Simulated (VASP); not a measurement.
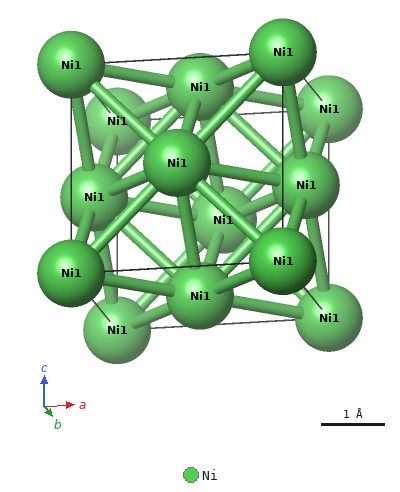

*The input geometry (ball-and-stick view of the cell 4 times as large as that of the calculation, set on its symmetry axes, seen at an oblique angle; atoms are numbered from 1 in the order of the input).*

Potential calculation, with input and output: Ni

The run: potential calculation of Ni (1 atom in the cell). Method and program: Kohn-Sham DFT of a periodic cell, r2SCAN with rVV10, VASP PAW PBE potentials, recommended, spin-polarised (VASP 6.6.1).

The structure was built on a prototype by a generator; it need not be a known phase. It belongs to a series of runs on one base structure; here: ladder = r2scan-rvv10.

**INCAR**
```
PREC = Accurate ; ENCUT = 520
EDIFF = 1E-6 ; ISMEAR = 1
SIGMA = 0.1 ; LREAL = False
LASPH = True ; NELM = 120
ALGO = Normal ; ISIF = 2
LWAVE = False ; LCHARG = True
ISPIN = 2 ; MAGMOM = 0.7
LORBIT = 11 ; LMAXMIX = 4
METAGGA = R2SCAN ; LMIXTAU = True
LUSE_VDW = True ; IVDW_NL = 2
BPARAM = 11.95 ; CPARAM = 0.0093
LVHAR = True
```

**KPOINTS**
```
regular mesh
0
Gamma
  20 20 20
```

**POSCAR**
```
Ni                                      
1.0
    0.0000000000      1.7342746281      1.7342746281
    1.7342746281      0.0000000000      1.7342746281
    1.7342746281      1.7342746281     -0.0000000000
  Ni            
     1
Direct
     0.0000000000000000    0.0000000000000000    0.0000000000000000
```

Run on 1 thread of Intel Xeon (Sapphire Rapids), 192 GiB of memory available, shared host.

Launch command:
```bash
cat potpaw_PBE.64/Ni/POTCAR > POTCAR
mpirun -np 1 vasp_std > vasp.out
```

**OSZICAR**
```
N       E                     dE             d eps       ncg     rms          rms(c)
DAV:   1     0.163845297906E+02    0.16385E+02   -0.49871E+03  9384   0.148E+03
DAV:   2    -0.135915252965E+02   -0.29976E+02   -0.28849E+02  9338   0.173E+02
DAV:   3    -0.140674880078E+02   -0.47596E+00   -0.47433E+00 10661   0.296E+01
DAV:   4    -0.140724806972E+02   -0.49927E-02   -0.49921E-02 10691   0.260E+00
DAV:   5    -0.140726193232E+02   -0.13863E-03   -0.13862E-03 10645   0.376E-01    0.111E+01
DAV:   6    -0.122689076543E+02    0.18037E+01   -0.29382E+01  9767   0.913E+01    0.853E+00
DAV:   7    -0.117182976961E+02    0.55061E+00   -0.78023E+00  9809   0.391E+01    0.246E+00
DAV:   8    -0.117084989902E+02    0.97987E-02   -0.40592E-02  9351   0.257E+00    0.164E+00
DAV:   9    -0.117008214505E+02    0.76775E-02   -0.60828E-02 10107   0.369E+00    0.503E-01
DAV:  10    -0.117019407562E+02   -0.11193E-02   -0.33417E-02 10826   0.249E+00    0.285E-01
DAV:  11    -0.117019570436E+02   -0.16287E-04   -0.21487E-02  9787   0.219E+00    0.228E-01
DAV:  12    -0.117017276874E+02    0.22936E-03   -0.41965E-03 10105   0.978E-01    0.277E-02
DAV:  13    -0.117017349733E+02   -0.72859E-05   -0.67589E-05 12438   0.103E-01    0.173E-02
DAV:  14    -0.117017415909E+02   -0.66176E-05   -0.27777E-05 10065   0.629E-02    0.705E-03
DAV:  15    -0.117017414379E+02    0.15300E-06   -0.25061E-06  5522   0.237E-02
   1 F= -.11701741E+02 E0= -.11701623E+02  d E =-.356719E-03  mag=     0.7301
```

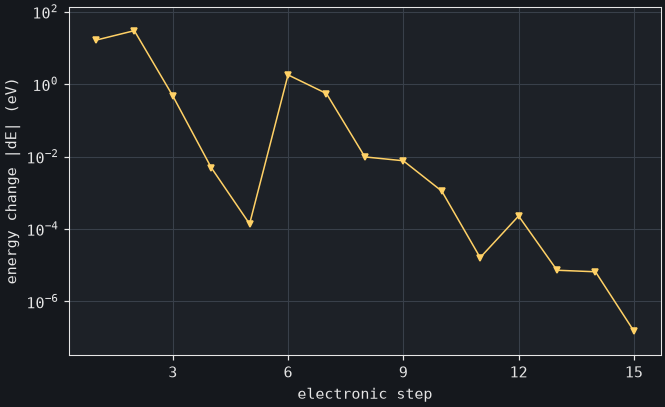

*Convergence of the self-consistent field: energy change |dE| against the electronic step.*

It takes 15 electronic steps. The density is held fixed in the first few steps, and dE rises again when its update begins.

**Parts of OUTCAR**
```
PREC = Accurate
   ENCUT = 520
   EDIFF = 1E-6
   ISMEAR = 1
   LREAL = False
   LASPH = True
   NELM = 120
   ISIF = 2
   ISPIN = 2
   LORBIT = 11
   METAGGA = R2SCAN
   IVDW_NL = 2
   BPARAM = 11.95

 ion  position               nearest neighbor table
   1  0.000  0.000  0.000-

  LATTYP: Found a face centered cubic cell.
 ALAT       =     3.4685492562

  Lattice vectors:

 A1 = (   0.0000000000,   1.7342746281,   1.7342746281)
 A2 = (   1.7342746281,   0.0000000000,   1.7342746281)
 A3 = (   1.7342746281,   1.7342746281,   0.0000000000)

Analysis of symmetry for initial positions (statically):
=====================================================================
 Subroutine PRICEL returns:
 Original cell was already a primitive cell.

 Routine SETGRP: Setting up the symmetry group for a
 face centered cubic supercell.

 Subroutine GETGRP returns: Found 48 space group operations
 (whereof 48 operations were pure point group operations)
 out of a pool of 48 trial point group operations.

The static configuration has the point symmetry O_h .

Analysis of symmetry for dynamics (positions and initial velocities):
=====================================================================
 Subroutine PRICEL returns:
 Original cell was already a primitive cell.

 Routine SETGRP: Setting up the symmetry group for a
 face centered cubic supercell.

 Subroutine GETGRP returns: Found 48 space group operations
 (whereof 48 operations were pure point group operations)
 out of a pool of 48 trial point group operations.

The dynamic configuration has the point symmetry O_h .

Analysis of structural, dynamic, and magnetic symmetry:
=====================================================================
 Subroutine PRICEL returns:
 Original cell was already a primitive cell.

 Routine SETGRP: Setting up the symmetry group for a
 face centered cubic supercell.

 Subroutine GETGRP returns: Found 48 space group operations
 (whereof 48 operations were pure point group operations)
 out of a pool of 48 trial point group operations.

The overall configuration has the point symmetry O_h .

 Subroutine INISYM returns: Found 48 space group operations
 (whereof 48 operations are pure point group operations),
 and found     1 'primitive' translations

----------------------------------------------------------------------------------------

                                     Primitive cell

  volume of cell :      10.4324

  direct lattice vectors                    reciprocal lattice vectors
     0.000000000  1.734274628  1.734274628    -0.288304973  0.288304973  0.288304973
     1.734274628  0.000000000  1.734274628     0.288304973 -0.288304973  0.288304973
     1.734274628  1.734274628  0.000000000     0.288304973  0.288304973 -0.288304973

  length of vectors
     2.452634700  2.452634700  2.452634700     0.499358861  0.499358861  0.499358861

  position of ions in fractional coordinates (direct lattice)
     0.000000000  0.000000000  0.000000000

  ion indices of the primitive-cell ions
   primitive index   ion index
                 1           1

----------------------------------------------------------------------------------------

 KPOINTS: regular mesh

Automatic generation of k-mesh.
 Grid dimensions read from file:
 generate k-points for:   20   20   20

 Generating k-lattice:

  Cartesian coordinates                     Fractional coordinates (reciprocal lattice)
    -0.014415249  0.014415249  0.014415249     0.050000000  0.000000000  0.000000000
     0.014415249 -0.014415249  0.014415249     0.000000000  0.050000000  0.000000000
     0.014415249  0.014415249 -0.014415249     0.000000000  0.000000000  0.050000000

  Length of vectors
     0.024967943  0.024967943  0.024967943

  Shift w.r.t. Gamma in fractional coordinates (k-lattice)
     0.000000000  0.000000000  0.000000000

 Subroutine IBZKPT returns following result:
 ===========================================

 Found    256 irreducible k-points:

 Following reciprocal coordinates:
            Coordinates               Weight
  0.000000  0.000000  0.000000      1.000000
  0.050000  0.000000  0.000000      8.000000
  0.100000  0.000000  0.000000      8.000000
  0.150000  0.000000  0.000000      8.000000
  0.200000  0.000000  0.000000      8.000000
  0.250000  0.000000  0.000000      8.000000
  0.300000  0.000000  0.000000      8.000000
  0.350000  0.000000  0.000000      8.000000
  0.400000  0.000000  0.000000      8.000000
  0.450000  0.000000  0.000000      8.000000
  0.500000  0.000000  0.000000      4.000000
  0.050000  0.050000  0.000000      6.000000
  0.100000  0.050000  0.000000     24.000000
  0.150000  0.050000  0.000000     24.000000
  0.200000  0.050000  0.000000     24.000000
  0.250000  0.050000  0.000000     24.000000
  0.300000  0.050000  0.000000     24.000000
  0.350000  0.050000  0.000000     24.000000
  0.400000  0.050000  0.000000     24.000000
  0.450000  0.050000  0.000000     24.000000
  0.500000  0.050000  0.000000     24.000000
 -0.450000  0.050000  0.000000     24.000000
 -0.400000  0.050000  0.000000     24.000000
 -0.350000  0.050000  0.000000     24.000000
 [... further k-points ...]
   k-points           NKPTS =    256   k-points in BZ     NKDIM =    256   number of bands    NBANDS=      9
   number of dos      NEDOS =    301   number of ions     NIONS =      1
   total plane-waves  NPLWV =   5832
   dimension x,y,z NGX =    18 NGY =   18 NGZ =   18
   dimension x,y,z NGXF=    36 NGYF=   36 NGZF=   36
   ions per type =               1
   NGX,Y,Z   is equivalent  to a cutoff of  12.20, 12.20, 12.20 a.u.
   NGXF,Y,Z  is equivalent  to a cutoff of  24.40, 24.40, 24.40 a.u.
 SYSTEM =  unknown system
   PREC   = accura    normal or accurate (medium, high low for compatibility)
   ISTART =      0    job   : 0-new  1-cont  2-samecut
   ICHARG =      2    charge: 1-file 2-atom 10-const
   ISPIN  =      2    spin polarized calculation?
   LNONCOLLINEAR =      F non collinear calculations
   LSORBIT =      F    spin-orbit coupling
   LASPH  =      T    aspherical Exc in radial PAW
   ENCUT  =  520.0 eV  38.22 Ry    6.18 a.u.   4.56  4.56  4.56*2*pi/ulx,y,z
   NELM   =    120;   NELMIN=  2; NELMDL= -5     # of ELM steps
   EDIFF  = 0.1E-05   stopping-criterion for ELM
   LREAL  =      F    real-space projection
   EDIFFG = 0.1E-04   stopping-criterion for IOM
   NSW    =      0    number of steps for IOM
   IBRION =     -1    ionic relax: 0-MD 1-quasi-New 2-CG
   NFREE  =      0    steps in history (QN), initial steepest desc. (CG)
   ISIF   =      2    stress and relaxation
   ISYM   =      2    0-nonsym 1-usesym 2-fastsym
   POTIM  = 0.5000    time-step for ionic-motion
   TEBEG  =    0.0;   TEEND  =   0.0 temperature during run
   PSTRESS=    0.0 pullay stress
   NELECT =      10.0000    total number of electrons
   NUPDOWN=      -1.0000    fix difference up-down
   EMIN   =  10.00;   EMAX   =-10.00  energy-range for DOS
   EFERMI =   0.00;   METHOD = LEGACY
   ISMEAR =     1;   SIGMA  =   0.10  broadening in eV -4-tet -1-fermi 0-gaus
   EFERMI_NEDOS =   21; number of points for ismear=-14 and -15
   IALGO  =     38    algorithm
   IMIX   =      4    mixing-type and parameters
     AMIX     =   0.40;   BMIX     =  1.00
     AMIX_MAG =   1.60;   BMIX_MAG =  1.00
  volume/ion in A,a.u.               =      10.43        70.40
  Fermi-wavevector in a.u.,A,eV,Ry     =   1.614161  3.050323 35.450212  2.605517
  Thomas-Fermi vector in A             =   2.709115
   LORBIT       =     11    0 simple, 1 ext, 2 COOP (PROOUT), +10 PAW based schemes
   METAGGA = R2SCAN    functional components
   LHFCALC =     F    Hartree Fock is set to
   AEXX    =    0.0000 exact exchange contribution
   IVDW_NL    =     2    kernel type
   BPARAM     =11.9500
   IVDW    =     0    specifies the selected vdW correction
   LEPSILON=     F    determine dielectric tensor
   LRPA    =     F    only Hartree local field effects (RPA)
 spin polarized calculation
 Methfessel and Paxton  Order N= 1 SIGMA  =   0.10
  energy-cutoff  :      520.00
  volume of cell :       10.43
 maximum number of plane-waves:       295
   NGX =  9   NGY =  9   NGZ =  9

 number of electron      10.0000000 magnetization       0.7000000

 number of electron       9.9999996 magnetization       0.7297374

 Free energy of the ion-electron system (eV)
  ---------------------------------------------------
  ext. energy  EPLUGINS =         0.00000000
  ---------------------------------------------------
  free energy    TOTEN  =       -11.70174144 eV

  energy without entropy =      -11.70138472  energy(sigma->0) =      -11.70162253

 E-fermi :   9.9128     XC(G=0): -14.7044     alpha+bet :-17.1690

 val. band max:        9.9126141326   @ k =  -0.4000   0.0500   0.0000
 cond. band min:       9.9170336182   @ k =  -0.3500   0.2500   0.0500
 fundamental gap:      0.0044194857
 Fermi energy:         9.9128424227

 spin component 1

 k-point     1 :       0.0000    0.0000    0.0000
  band No.  band energies     occupation
      1       0.1769      1.00000
      2       6.8492      1.00000
      3       6.8493      1.00000
      4       6.8493      1.00000
      5       8.2102      1.00000
      6       8.2103      1.00000
      7      34.8097      0.00000
      8      39.2916      0.00000
      9      39.2916      0.00000

 k-point     2 :       0.0500    0.0000    0.0000
  band No.  band energies     occupation
      1       0.2816      1.00000
      2       6.8224      1.00000
      3       6.8728      1.00000
      4       6.8729      1.00000
      5       8.2000      1.00000
      6       8.2000      1.00000
      7      34.5036      0.00000
      8      37.7754      0.00000
      9      39.0010      0.00000

 k-point     3 :       0.1000    0.0000    0.0000
  band No.  band energies     occupation
      1       0.5920      1.00000
      2       6.7485      1.00000
      3       6.9372      1.00000
      4       6.9373      1.00000
      5       8.1754      1.00000
      6       8.1754      1.00000
      7      33.0425      0.00000
      8      36.3563      0.00000
      9      38.4219      0.00000

 k-point     4 :       0.1500    0.0000    0.0000
  band No.  band energies     occupation
      1       1.0947      1.00000
      2       6.6478      1.00000
      3       7.0219      1.00000
      4       7.0220      1.00000
      5       8.1559      1.00000
      6       8.1560      1.00000
      7      30.5388      0.00000
      8      35.8228      0.00000
      9      37.8366      0.00000

 k-point     5 :       0.2000    0.0000    0.0000
  band No.  band energies     occupation
      1       1.7621      1.00000
      2       6.5568      1.00000
      3       7.0927      1.00000
      4       7.0929      1.00000
      5       8.1731      1.00000
      6       8.1732      1.00000
      7      27.8213      0.00000
      8      35.4205      0.00000
      9      37.3328      0.00000

 [... the levels of 18 k-points are left out ...]

 k-point    24 :      -0.3500    0.0500    0.0000
  band No.  band energies     occupation
      1       4.1072      1.00000
      2       6.9881      1.00000
      3       7.0499      1.00000
      4       7.2770      1.00000
      5       8.5109      1.00000
      6       8.9095      1.00000
      7      19.5434      0.00000
      8      32.7632      0.00000
      9      35.4435      0.00000

 [... further k-points ...]

 spin component 2

 k-point     1 :       0.0000    0.0000    0.0000
  band No.  band energies     occupation
      1      -0.0755      1.00000
      2       8.1848      1.00000
      3       8.1848      1.00000
      4       8.1849      1.00000
      5       8.9724      1.00000
      6       8.9724      1.00000
      7      34.5547      0.00000
      8      39.4043      0.00000
      9      39.4044      0.00000

 k-point     2 :       0.0500    0.0000    0.0000
  band No.  band energies     occupation
      1       0.0301      1.00000
      2       8.1506      1.00000
      3       8.2101      1.00000
      4       8.2101      1.00000
      5       8.9614      1.00000
      6       8.9615      1.00000
      7      34.2934      0.00000
      8      37.8992      0.00000
      9      39.1402      0.00000

 k-point     3 :       0.1000    0.0000    0.0000
  band No.  band energies     occupation
      1       0.3436      1.00000
      2       8.0547      1.00000
      3       8.2731      1.00000
      4       8.2732      1.00000
      5       8.9412      1.00000
      6       8.9412      1.00000
      7      33.0214      0.00000
      8      36.3422      0.00000
      9      38.5984      0.00000

 k-point     4 :       0.1500    0.0000    0.0000
  band No.  band energies     occupation
      1       0.8538      1.00000
      2       7.9164      1.00000
      3       8.3293      1.00000
      4       8.3294      1.00000
      5       8.9555      1.00000
      6       8.9556      1.00000
      7      30.6533      0.00000
      8      35.7300      0.00000
      9      38.0413      0.00000

 k-point     5 :       0.2000    0.0000    0.0000
  band No.  band energies     occupation
      1       1.5392      1.00000
      2       7.7673      1.00000
      3       8.3178      1.00000
      4       8.3179      1.00000
      5       9.0627      1.00000
      6       9.0629      1.00000
      7      28.0034      0.00000
      8      35.3205      0.00000
      9      37.5587      0.00000

 [... the levels of 18 k-points are left out ...]

 k-point    24 :      -0.3500    0.0500    0.0000
  band No.  band energies     occupation
      1       4.3659      1.00000
      2       7.8128      1.00000
      3       7.9970      1.00000
      4       8.0014      1.00000
      5       9.7086      1.00695
      6      10.0259     -0.03390
      7      19.9432      0.00000
      8      32.7804      0.00000
      9      35.5940      0.00000

 [... further k-points ...]

------------------------ aborting loop because EDIFF is reached ----------------------------------------

  FORCE on cell =-STRESS in cart. coord.  units (eV):
  Direction    XX          YY          ZZ          XY          YZ          ZX
  --------------------------------------------------------------------------------------
  -------------------------------------------------------------------------------------
  Total        0.0005884      0.0005884      0.0005884      0.0000000      0.0000000     -0.0000000
  in kB        0.0903656      0.0903656      0.0903656      0.0000000      0.0000000     -0.0000000
  external PRESSURE =       0.0903656 kB  Pullay stress =       0.0000000 kB

 VOLUME and BASIS-vectors are now :
 -----------------------------------------------------------------------------
  energy-cutoff  :      520.00
  volume of cell :       10.43
      direct lattice vectors                 reciprocal lattice vectors
     0.000000000  1.734274628  1.734274628    -0.288304973  0.288304973  0.288304973
     1.734274628  0.000000000  1.734274628     0.288304973 -0.288304973  0.288304973
     1.734274628  1.734274628  0.000000000     0.288304973  0.288304973 -0.288304973

 POSITION                                       TOTAL-FORCE (eV/Angst)
 -----------------------------------------------------------------------------------
      0.00000      0.00000      0.00000         0.000000      0.000000      0.000000
 -----------------------------------------------------------------------------------
    total drift:                                0.000000     -0.000000     -0.000000

  FREE ENERGIE OF THE ION-ELECTRON SYSTEM (eV)
  ---------------------------------------------------
  free  energy   TOTEN  =       -11.7017414379 eV

  energy  without entropy=      -11.7013847194  energy(sigma->0) =      -11.70162253

 total charge

# of ion       s       p       d       tot
------------------------------------------
    1        0.534   0.561   8.328   9.422

 magnetization (x)

# of ion       s       p       d       tot
------------------------------------------
    1       -0.010  -0.043   0.800   0.747
```

**CONTCAR**
```
Ni
   1.00000000000000
     0.0000000000000000    1.7342746281000001    1.7342746281000001
     1.7342746281000001    0.0000000000000000    1.7342746281000001
     1.7342746281000001    1.7342746281000001    0.0000000000000000
  Ni
     1
Direct
     0.0000000000000000    0.0000000000000000    0.0000000000000000

  0.00000000E+00  0.00000000E+00  0.00000000E+00
```

**Key numbers**

| quantity | value |
| --- | --- |
| outcome | converged |
| space group (tolerance 0.01 Å) | Fm-3m (225) |
| electrons treated | 10 |
| free energy | −11.7017 eV |
| Fermi energy of the self-consistent step | 9.913 eV |
| gap on the k-point mesh | none (metallic) |
| net moment of the cell | 0.73 μB |
| pressure | 0.01 GPa |
| largest force (length of the vector) | under 0.001 eV/Å |
| wall time | 2.6 min |
| peak memory | 0.2 GiB |
